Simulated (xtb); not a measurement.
# CH8OSi3 (SMILES O[SiH]1C[SiH2][SiH2]1) at GFN2-xTB

Wanted: energy and gradient of CH8OSi3. 

The calculation is run with xtb 6.7.1 later snapshot.

9 further runs of the same task are left out: 9 set aside as unsound or not needed.

## (1) The molecule

CH8OSi3: 13 atoms, total charge 0, spin state singlet. As SMILES, `O[SiH]1C[SiH2][SiH2]1`. Geometry: optimised at GFN2-xTB. This is one conformer, not always the lowest.

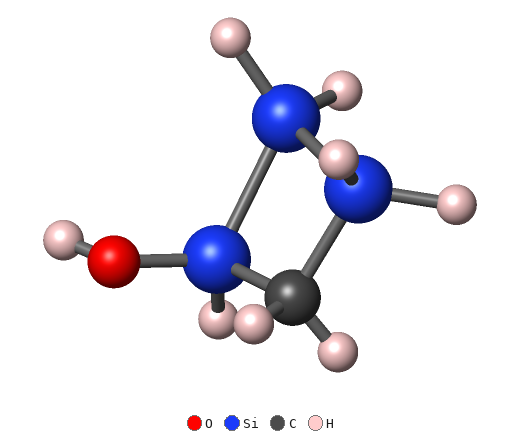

The structure, seen from a chosen angle (oxygen red, silicon blue, carbon dark grey, hydrogen pink).

## (2) Energy and gradient at GFN2-xTB

struc.tmol

```
$coord
     -3.995070000071      1.237865097936      1.776720502373  o
     -2.164700173020      0.907522074090     -0.695627083736  si
     -0.733270428139     -2.418452597035     -0.358991271895  c
      2.786798013247     -1.737263020891      0.329473749829  si
      1.886513590214      2.562222960596     -0.197192921105  si
     -4.810071083100      2.797059226104      2.152454747732  h
     -3.738974315662      1.261524469016     -2.958139480967  h
     -1.639148440500     -3.506141159847      1.133930161082  h
     -0.969108248492     -3.531803640619     -2.074749209488  h
      4.438758796872     -3.053721828350     -1.476348534864  h
      3.532143791322     -2.687662980749      2.829864871627  h
      2.384380835008      4.306666940761      1.913933516282  h
      3.021728765060      3.862203356249     -2.375329046871  h
$end
```

Run with:

```bash
$ xtb struc.tmol --acc 0.01 --gfn 2 --uhf 0 --grad > run.log
```

Standard output:

```text
* xtb version 6.7.1
[...]
          :  # basis functions                  46          :
[...]
          :  # electrons                        30          :
[...]
          :  Hamiltonian                  GFN2-xTB          :
[...]
          :  net charge                          0          :
          :  unpaired electrons                  0          :
[...]
   *** convergence criteria satisfied after 19 iterations ***
[...]
         ::                     SUMMARY                     ::
         :::::::::::::::::::::::::::::::::::::::::::::::::::::
         :: total energy             -15.461289192969 Eh    ::
         :: gradient norm              0.000029437666 Eh/a0 ::
         :: HOMO-LUMO gap              3.623405179416 eV    ::
         ::.................................................::
         :: SCC energy               -15.600405315548 Eh    ::
         :: -> isotropic ES            0.051504927020 Eh    ::
         :: -> anisotropic ES          0.001044952932 Eh    ::
         :: -> anisotropic XC          0.004874361114 Eh    ::
         :: -> dispersion             -0.010050482079 Eh    ::
         :: repulsion energy           0.139116122579 Eh    ::
         :: add. restraining           0.000000000000 Eh    ::
         :: total charge              -0.000000000000 e     ::
         :::::::::::::::::::::::::::::::::::::::::::::::::::::
[...]
        15        2.0000           -0.3327915              -9.0557 (HOMO)
        16                         -0.1996338              -5.4323 (LUMO)
[...]
     #   Z          covCN         q      C6AA      α(0)
     1   8          1.576    -0.492    22.771     6.439
     2  14          3.665     0.438    98.946    19.064
     3   6          3.593    -0.269    26.773     7.495
     4  14          3.804     0.362   100.284    19.159
     5  14          3.705     0.273   102.935    19.429
     6   1          0.809     0.286     0.763     1.372
     7   1          0.916    -0.111     5.972     3.822
     8   1          0.925     0.010     2.885     2.656
     9   1          0.925    -0.008     3.194     2.795
    10   1          0.916    -0.121     6.361     3.945
    11   1          0.917    -0.114     6.098     3.862
    12   1          0.916    -0.120     6.318     3.931
    13   1          0.916    -0.134     6.921     4.115
[...]
     #   Z sym  total        # sym  WBO       # sym  WBO       # sym  WBO
 ---------------------------------------------------------------------------
     1   8      2.156 --     2      1.166     6      0.899
     2  14      3.868 --     1      1.166     3      0.896     7      0.866
                             5      0.819
     3   6      3.956 --     9      0.993     8      0.989     4      0.910
                             2      0.896
     4  14      3.659 --     3      0.910    11      0.885    10      0.882
                             5      0.868
     5  14      3.646 --    13      0.888    12      0.886     4      0.868
                             2      0.819
     6   1      0.918 --     1      0.899
     7   1      0.987 --     2      0.866
     8   1      1.000 --     3      0.989
     9   1      1.000 --     3      0.993
[...]
molecular dipole:
                 x           y           z       tot (Debye)
 q only:        0.137       0.804      -0.100
   full:       -0.267       0.596      -0.048       1.664
molecular quadrupole (traceless):
[...]
          | TOTAL ENERGY              -15.461289192969 Eh   |
          | GRADIENT NORM               0.000029437666 Eh/α |
          | HOMO-LUMO GAP               3.623405179416 eV   |
           -------------------------------------------------
[...]
```

Standard error:

```text
normal termination of xtb
```

Run time: 0.025 s. Hardware: 1 thread of Arm Neoverse V2, shared host.

## (3) Outcome

Level: GFN2-xTB.

```
                      quantity          value
                  total energy   -15.46129 Eh
                 dipole moment         1.66 D
                   HOMO energy       -9.06 eV
                   LUMO energy       -5.43 eV
                 HOMO–LUMO gap        3.62 eV
             dispersion energy  -26.39 kJ/mol
      largest force on an atom     0.001 eV/Å
mean polarisability (D4 model)     98.1 bohr³
```
